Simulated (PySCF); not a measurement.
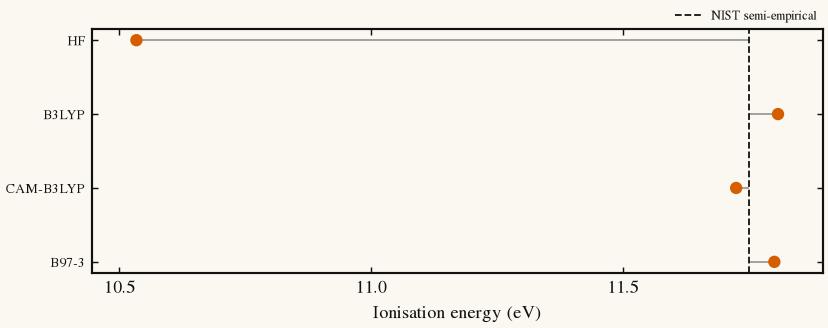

The ionisation energy of an atom or ion with 88 electrons in the configuration [Rn] 7s² by several methods. PySCF, cc-pVDZ-X2C, spin-free X2C-1e, unrestricted single determinants, no spin-orbit coupling.

Name the element and charge.

Ac⁺. The values run from 10.53 eV (HF) to 11.81 eV (B3LYP). The NIST semi-empirical value is 11.75 ± 0.03 eV; nearest to it come CAM-B3LYP (−0.02) and B97-3 (+0.05), furthest HF (−1.22 eV).
